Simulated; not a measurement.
## Geometry relaxation, with input and output: TiH4O4 (charge +1) (part 1 of 2)

System: TiH4O4, charge +1, multiplicity 2.
Method: PBE0/def2-SVP, UKS.

The geometry comes from this level: PBE0-D4/def2-TZVP. Figures and captions count atoms from 1; the log counts them from 0 in places.

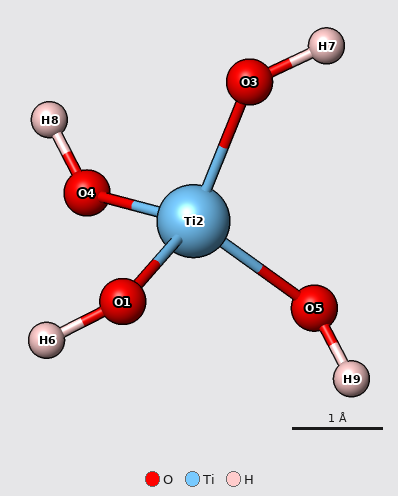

Figure 1. The structure as given in the input (ball-and-stick view, seen at a tilt; atoms are numbered from 1 in the order of the input). Sticks mark near contacts.

Input:
```yaml
crystal:
  periodic: [false, false, false]
  atoms:
    - symbol: O
      position_ang: [-0.125250, 1.268390, -1.272730]
    - symbol: Ti
      position_ang: [0.000070, 0.000090, -0.000050]
    - symbol: O
      position_ang: [1.651710, -0.715310, -0.066120]
    - symbol: O
      position_ang: [-1.235630, -1.279200, -0.283830]
    - symbol: O
      position_ang: [-0.290490, 0.726280, 1.622320]
    - symbol: H
      position_ang: [-0.813470, 1.413950, -1.922910]
    - symbol: H
      position_ang: [2.270980, -0.885970, 0.644480]
    - symbol: H
      position_ang: [-1.123140, -2.176250, -0.600550]
    - symbol: H
      position_ang: [-0.334770, 1.648010, 1.879390]
basis:
  gaussian: {orbitals: def2-SVP}
total_charge: 1
magnetization: {spin_polarized: true, initial_magnetization: 1}
hamiltonian: {xc: pbe0}
relax: {}
```

Run as:
```bash
dft run input.yaml --threads 1 --pin off --max-ram 3480MiB --events-out events.jsonl --progress --plain --runs-dir runs
```

The program's output:
```
The last accepted step is kept in runs//last_step.txt (removed where the run ends without a failure and the disk answers)
Functional definition: PBE0
  name "PBE0"
  parameter a = 0.25
  parameter kappa = 0.804
  parameter beta = 0.06672455060314922
  exchange = (1 - a)*pbe_x(kappa = kappa, mu = beta*pi^2/3) + a*exact_x
  correlation = pbe_c(beta = beta)
1180 factors; integrals over basis functions are off by at most 2.0e-4 eV
mean field evaluation 1: about -31316.2647 eV, gradient 8.1e1 eV
mean field evaluation 2: about -30898.7006 eV, gradient 3.2e2 eV
mean field evaluation 4: about -31328.5117 eV, gradient 5.3e1 eV
mean field evaluation 8: about -31339.8519 eV, gradient 2.1e0 eV
mean field evaluation 16: about -31339.9079 eV, gradient 3.7e-1 eV
mean field evaluation 32: about -31339.8941 eV, gradient 1.8e-1 eV
mean field -31339.91105845 eV, -1151.7204884435 hartree, gradient 4.3e-6 eV, S^2 0.782458; 6 other end points of the search recorded, 0 dependent functions left out
the calculation of the forces begins
reference -31339.91114182 eV, -1151.7204915070 hartree; 29, 28 occupied and 78, 79 virtual orbitals, 1180 factors
relax step   1: F+E_penalty+E_count = -31339.91105845 eV  Δ(F+E_penalty+E_count) = +0.000e0 eV  max|allowed force component| = 1.084e0 eV/Å  Δτ_max = 0.0000 Å  (245 SCF iters, accepted)
these checks for a lower state are left out or cut short: starts, cluster_reference, orbital_swaps, neighbouring_geometries, increment
1180 factors; integrals over basis functions are off by at most 2.2e-4 eV
mean field evaluation 64: about -31340.0283 eV, gradient 3.0e-1 eV
mean field -31340.06762173 eV, -1151.7262420377 hartree, gradient 2.8e-6 eV, S^2 0.783186; 0 other end points of the search recorded, 0 dependent functions left out
[... from here on the field's lines of each further geometry are left out, up to the last ...]
relax step   2: F+E_penalty+E_count = -31340.06762173 eV  Δ(F+E_penalty+E_count) = -1.566e-1 eV  max|allowed force component| = 8.486e-1 eV/Å  Δτ_max = 0.1372 Å  (85 SCF iters, accepted)
relax step   3: F+E_penalty+E_count = -31340.07423777 eV  Δ(F+E_penalty+E_count) = -6.616e-3 eV  max|allowed force component| = 2.320e0 eV/Å  Δτ_max = 0.1940 Å  (72 SCF iters, accepted)
relax step   4: F+E_penalty+E_count = -31340.21437345 eV  Δ(F+E_penalty+E_count) = -1.401e-1 eV  max|allowed force component| = 1.030e0 eV/Å  Δτ_max = 0.1204 Å  (67 SCF iters, accepted)
relax step   5: F+E_penalty+E_count = -31340.31228100 eV  Δ(F+E_penalty+E_count) = -9.791e-2 eV  max|allowed force component| = 1.054e0 eV/Å  Δτ_max = 0.1528 Å  (71 SCF iters, accepted)
relax step   6: F+E_penalty+E_count = -31340.32307964 eV  Δ(F+E_penalty+E_count) = -1.080e-2 eV  max|allowed force component| = 2.095e0 eV/Å  Δτ_max = 0.1979 Å  (58 SCF iters, accepted)
relax step   7: F+E_penalty+E_count = -31340.53990193 eV  Δ(F+E_penalty+E_count) = -2.168e-1 eV  max|allowed force component| = 7.176e-1 eV/Å  Δτ_max = 0.0995 Å  (50 SCF iters, accepted)
relax step   8: F+E_penalty+E_count = -31340.64780376 eV  Δ(F+E_penalty+E_count) = -1.079e-1 eV  max|allowed force component| = 2.156e-1 eV/Å  Δτ_max = 0.1957 Å  (46 SCF iters, accepted)
relax step   9: F+E_penalty+E_count = -31340.67813810 eV  Δ(F+E_penalty+E_count) = -3.033e-2 eV  max|allowed force component| = 3.872e-1 eV/Å  Δτ_max = 0.1951 Å  (43 SCF iters, accepted)
relax step  10: F+E_penalty+E_count = -31340.68978736 eV  Δ(F+E_penalty+E_count) = -1.165e-2 eV  max|allowed force component| = 1.778e-1 eV/Å  Δτ_max = 0.0203 Å  (44 SCF iters, accepted)
relax step  11: F+E_penalty+E_count = -31340.70248226 eV  Δ(F+E_penalty+E_count) = -1.269e-2 eV  max|allowed force component| = 2.403e-1 eV/Å  Δτ_max = 0.0381 Å  (41 SCF iters, accepted)
relax step  12: F+E_penalty+E_count = -31340.71977151 eV  Δ(F+E_penalty+E_count) = -1.729e-2 eV  max|allowed force component| = 8.000e-1 eV/Å  Δτ_max = 0.1235 Å  (42 SCF iters, accepted)
relax step  13: F+E_penalty+E_count = -31340.79380087 eV  Δ(F+E_penalty+E_count) = -7.403e-2 eV  max|allowed force component| = 1.089e0 eV/Å  Δτ_max = 0.2000 Å  (48 SCF iters, accepted)
relax step  14: F+E_penalty+E_count = -31340.56256153 eV  Δ(F+E_penalty+E_count) = +2.312e-1 eV  max|allowed force component| = 2.117e0 eV/Å  Δτ_max = 0.1969 Å  (46 SCF iters, rejected (line search))
relax step  15: F+E_penalty+E_count = -31340.84291961 eV  Δ(F+E_penalty+E_count) = -4.912e-2 eV  max|allowed force component| = 1.133e-1 eV/Å  Δτ_max = 0.0984 Å  (41 SCF iters, accepted)
relax step  16: F+E_penalty+E_count = -31340.85561212 eV  Δ(F+E_penalty+E_count) = -1.269e-2 eV  max|allowed force component| = 1.648e-1 eV/Å  Δτ_max = 0.0942 Å  (41 SCF iters, accepted)
relax step  17: F+E_penalty+E_count = -31340.85755623 eV  Δ(F+E_penalty+E_count) = -1.944e-3 eV  max|allowed force component| = 4.637e-2 eV/Å  Δτ_max = 0.0220 Å  (43 SCF iters, accepted)
relax step  18: F+E_penalty+E_count = -31340.85788071 eV  Δ(F+E_penalty+E_count) = -3.245e-4 eV  max|allowed force component| = 2.899e-2 eV/Å  Δτ_max = 0.0052 Å  (35 SCF iters, accepted)
relax step  19: F+E_penalty+E_count = -31340.85814030 eV  Δ(F+E_penalty+E_count) = -2.596e-4 eV  max|allowed force component| = 1.421e-2 eV/Å  Δτ_max = 0.0114 Å  (44 SCF iters, accepted)
the calculation of the forces begins
reference -31340.85830639 eV, -1151.7552991632 hartree; 29, 28 occupied and 78, 79 virtual orbitals, 1180 factors
relax step  20: F+E_penalty+E_count = -31340.85823139 eV  Δ(F+E_penalty+E_count) = -9.109e-5 eV  max|allowed force component| = 6.277e-3 eV/Å  Δτ_max = 0.0065 Å  (36 SCF iters, accepted)
```

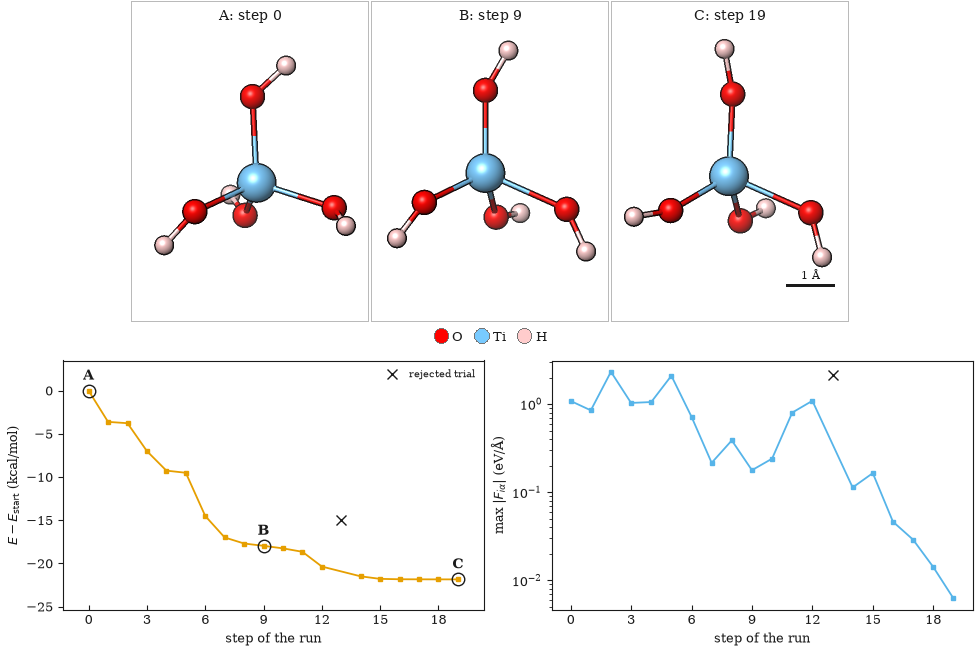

Figure 2. Frames of the relaxation (ball-and-stick view, seen at a tilt) above the curves, on which the letters mark them (the first geometry is step 0 here and step 1 in the log).

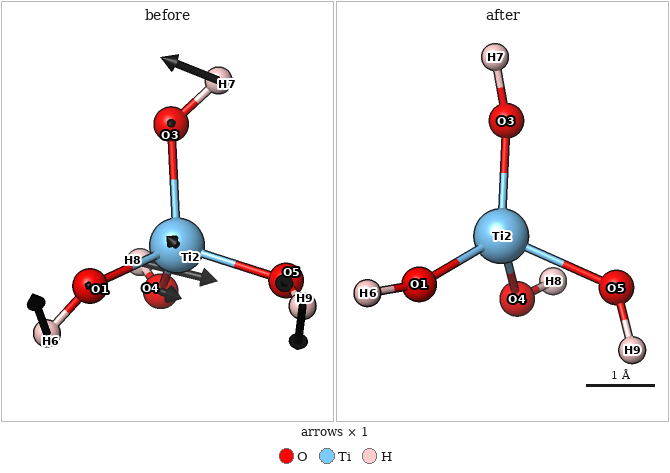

Figure 3. Before (left) and after (right) the relaxation, at one scale (ball-and-stick view, seen at a tilt). The black arrows give the displacements, at true length. The largest moves after the best rigid fit, 1.20 Å, are those of H8 and H9. By element the largest moves are H 1.20 Å, O 0.38 Å, Ti 0.24 Å. Among the contacts that change: O1–Ti2 1.801 → 1.713 Å, Ti2–O4 1.801 → 1.874 Å, O4–H8 0.958 → 0.976 Å, O1–H6 0.958 → 0.969 Å. Among the angles that change: O4–Ti2–O5 108.5° → 74.9°, Ti2–O3–H7 129.5° → 162.7°, O1–Ti2–O3 108.5° → 118.9°. The energy falls by 21.8 kcal/mol in 19 geometry steps. The largest force component goes from 1.1 to 0.0063 eV/Å. The line search rejected the trial step at point 13 (counted from 0) and went back. (Atoms are counted from 1 in the order of the input.)

```
1180 factors; integrals over basis functions are off by at most 3.1e-4 eV
mean field -31340.85823139 eV, -1151.7552964068 hartree, gradient 1.4e-5 eV, S^2 0.777544; 3 other end points of the search recorded, 0 dependent functions left out
the calculation of the forces begins
reference -31340.85830639 eV, -1151.7552991632 hartree; 29, 28 occupied and 78, 79 virtual orbitals, 1180 factors
Total energy: -31340.85830639 eV, -1151.7552991632 hartree
Atom 0 at    -0.109413     1.240015    -1.368312 Å, force     0.001120    -0.003517    -0.004635 eV/Å
Atom 1 at     0.177798     0.064222    -0.155622 Å, force    -0.006277    -0.003345     0.005848 eV/Å
Atom 2 at     1.729994    -0.653765    -0.050314 Å, force     0.002978     0.006140     0.000686 eV/Å
Atom 3 at    -1.280091    -1.097526     0.039837 Å, force    -0.000974    -0.001513     0.001008 eV/Å
Atom 4 at    -0.524083     0.443878     1.540276 Å, force    -0.002095     0.000930     0.001749 eV/Å
Atom 5 at    -0.003793     1.830757    -2.128717 Å, force    -0.000520     0.004800     0.000286 eV/Å
Atom 6 at     2.662963    -0.866332    -0.201154 Å, force     0.001094    -0.004919    -0.000998 eV/Å
Atom 7 at    -1.329522    -1.919505     0.563756 Å, force     0.001708     0.003327    -0.001472 eV/Å
Atom 8 at    -1.323844     0.958246     1.760251 Å, force     0.002966    -0.001903    -0.002472 eV/Å
Dipole moment:     0.087456     0.032576    -0.077514 e Å
```

Trajectory as extended XYZ (Å, eV, eV/Å), 20 frames, from step=1 to step=20:
```
9
Properties=species:S:1:pos:R:3:forces:R:3 step=1 energy=-31339.91106
O    -0.1253    1.2684   -1.2727    0.5348  -0.3837   0.8117
Ti    0.0001    0.0001   -0.0001   -0.5794  -0.2138   0.5118
O     1.6517   -0.7153   -0.0661   -0.8710   0.2648  -0.5192
O    -1.2356   -1.2792   -0.2838    0.7406   1.0840  -0.1424
O    -0.2905    0.7263    1.6223    0.5833  -0.6038  -1.0203
H    -0.8135    1.4140   -1.9229   -0.5166   0.2827  -0.6743
H     2.2710   -0.8860    0.6445    0.7031  -0.2147   0.5103
H    -1.1231   -2.1763   -0.6006   -0.2536  -0.9359  -0.0315
H    -0.3348    1.6480    1.8794   -0.3413   0.7205   0.5539
9
Properties=species:S:1:pos:R:3:forces:R:3 step=2 energy=-31340.06762
O    -0.0911    1.2866   -1.2462   -0.0963  -0.3501   0.3343
Ti   -0.0052   -0.0019    0.0046    0.2411   0.0811  -0.2052
O     1.6360   -0.7270   -0.1087   -0.4531   0.1555   0.1434
O    -1.2244   -1.2736   -0.3243    0.4501  -0.6545  -0.3428
O    -0.2506    0.7393    1.6176    0.0908   0.8486  -0.1334
H    -0.7596    1.4745   -1.9266    0.0436   0.1300  -0.0922
H     2.3005   -0.9160    0.5753    0.1372  -0.0639  -0.0669
H    -1.1350   -2.2432   -0.4814   -0.3597   0.5154   0.2494
H    -0.4707    1.6613    1.8898   -0.0536  -0.6621   0.1134
9
Properties=species:S:1:pos:R:3:forces:R:3 step=3 energy=-31340.07424
O    -0.0575    1.3093   -1.2396   -0.4130  -0.2607  -0.0002
Ti    0.0203    0.0070   -0.0176    0.7702   0.2668  -0.6680
O     1.6403   -0.7363   -0.1484   -0.1301   0.0720   0.4706
O    -1.1943   -1.2600   -0.3780    0.0131  -2.3202   0.1914
O    -0.1944    0.7571    1.5952   -1.0595   1.9431   0.7267
H    -0.7062    1.5397   -1.9361    0.3023   0.0228   0.2137
H     2.3375   -0.9481    0.5060   -0.1726   0.0245  -0.3283
H    -1.1897   -2.2795   -0.2988   -0.2146   2.0442  -0.1499
H    -0.6560    1.6108    1.9173    0.9042  -1.7923  -0.4559
9
Properties=species:S:1:pos:R:3:forces:R:3 step=4 energy=-31340.21437
O    -0.0452    1.3170   -1.2661   -0.2408  -0.4199   0.1998
Ti    0.0554    0.0195   -0.0483    0.8648   0.2942  -0.7506
O     1.6685   -0.7296   -0.1572   -0.3704   0.2098   0.3277
O    -1.1776   -1.2498   -0.3713   -0.1168  -1.0298   0.2516
O    -0.1956    0.7527    1.5750   -0.6319   0.7675   0.4068
H    -0.6953    1.5526   -1.9522    0.1430   0.0967   0.0511
H     2.3582   -0.9494    0.4946   -0.0026  -0.0451  -0.1754
H    -1.2446   -2.2255   -0.2066   -0.0972   0.8024  -0.1649
H    -0.7238    1.5124    1.9321    0.4519  -0.6758  -0.1461
```

Timing: the run behind this (9 atoms in its input) took 4.6 min on one thread of Arm Neoverse V1. The host was shared with other jobs. The program was a development build.
